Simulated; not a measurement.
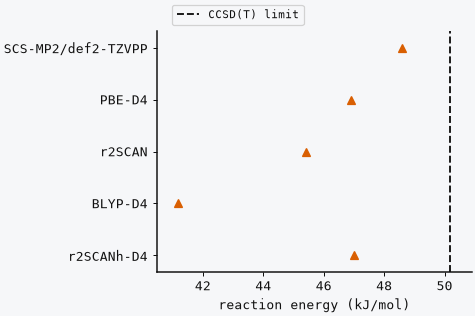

Electronic reaction energy of C₂H₈ClNOSi (CC[Si](N)(O)Cl) + GaH₂O₂Br ([OH][Ga]([OH])[Br]) → CH₄BrGaO₂ (C[O][Ga]([OH])[Br]) + CH₆ClNOSi (C[Si](N)(O)Cl) (SMILES in brackets) at several levels (functionals in def2-TZVPP unless a basis is named), isolated molecules at PBE0-D4 triple-zeta geometries, minima by their frequencies, no zero-point or thermal terms. The line is frozen-core CCSD(T) at the basis limit (MP2 extrapolated from triple and quadruple zeta, plus CCSD(T) less MP2 in a smaller set). No dispersion term is added to r2SCAN. The distance of SCS-MP2/def2-TZVPP to the limit includes basis error.

What do zero-point energy and temperature add?

Answer. Zero-point change −2.1 kJ/mol; at 298.15 K and 1 bar the CCSD(T) limit plus thermal terms gives an enthalpy of reaction of 49.3 and a free energy of 45.3 kJ/mol (harmonic PBE0-D4 modes, ideal gas).

Give the values.

Answer.
| level | kJ/mol | less CCSD(T) limit |
| --- | --- | --- |
| SCS-MP2/def2-TZVPP | 48.6 | −1.6 |
| PBE-D4 | 46.9 | −3.3 |
| r2SCAN | 45.4 | −4.8 |
| BLYP-D4 | 41.2 | −9.0 |
| r2SCANh-D4 | 47.0 | −3.2 |
| CCSD(T) limit | 50.2 | 0.0 |

Note: no scalar relativity up to krypton; outer-core shells are correlated without core-valence functions, which makes the correlated values less sure; one conformer of each flexible molecule.
